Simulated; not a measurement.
Input of the run:

```
crystal:
  lattice:
    - [3.480461, 0.0, 0.0]
    - [1.740231, -6.760563, 0.0]
    - [0.0, 0.0, -5.017159]
  atoms:
    - { symbol: H, position: [0.188, 0.624, 0.515] }
    - { symbol: H, position: [0.812, 0.376, 0.015] }
    - { symbol: H, position: [0.812, 0.376, 0.485] }
    - { symbol: H, position: [0.188, 0.624, 0.985] }
    - { symbol: Re, position: [0.0839, 0.8322, 0.75] }
    - { symbol: Re, position: [0.9161, 0.1678, 0.25] }
    - { symbol: Zn, position: [0.312, 0.376, 0.75] }
    - { symbol: Zn, position: [0.688, 0.624, 0.25] }
    - { symbol: H, position: [0.591, 0.818, 0.75] }
    - { symbol: H, position: [0.409, 0.182, 0.25] }
    - { symbol: H, position: [0.0, 0.0, 0.0] }
    - { symbol: H, position: [0.0, 0.0, 0.5] }
  symmetry: { tolerance: 0.0003 }
kpoints:
  mp_grid: { grid: [9, 5, 6], shift: [0, 0, 0] }
  band_path:
    path:
      - [0.0, 0.0, 0.0]
      - [0.5, 0.0, 0.0]
      - [0.5, 0.0, -0.5]
      - [0.0, 0.0, -0.5]
      - [0.0, -0.5, -0.5]
    npoints: 13
magnetization:
  spin_polarized: false
scf:
  occupations: { method: gaussian, width: 0.1337 }
  lower_state_search: "off"
  max_iter: 200
hamiltonian:
  pseudopotentials: { kind: paw }
  xc: r2scan
basis:
  ecutwfc: 500
  fft_grid_basis: typed
output:
  forces: true
  stress: true
  eigenvalues: true
  bader: true
  populations: true
  elf: true
  write_potential: true
  volumetric_format: npy
  dos:
    e_range: [-12, 8]
    de: 0.05
    projected: { site_lists: { H: [H], Re: [Re], Zn: [Zn] } }
checkpoint:
  read: saved_state
```

What will the band structure look like? The path is Γ–S–R–Z–T.

A metal: bands cross the Fermi level along this path. The last band that the electron count would fill rises to 0.54 eV above the Fermi level at Z, leaving holes there, and the next band dips to 0.42 eV below it between R and Z, holding electrons: an overlap of 0.96 eV. Bands cross the Fermi level on Γ–S, S–R and R–Z, and not on Z–T.

The structure was built from a prototype or by substitution, so it need not be a known phase. The atoms aren't at rest in this cell (largest force 3.2 eV/Å), so the relaxed material can differ. The cell is at −11 GPa in this functional. Spin-orbit coupling is left out, which matters for Re.

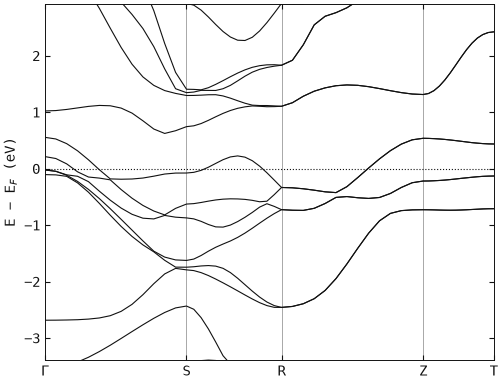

Band structure. Energies are counted from the Fermi level.

Figure made from data computed with an electronic-structure code.

Time and hardware: the run behind this (12 atoms in its input) took 3.7 min (wall time) on one thread (processor not recorded). The program was a development build.
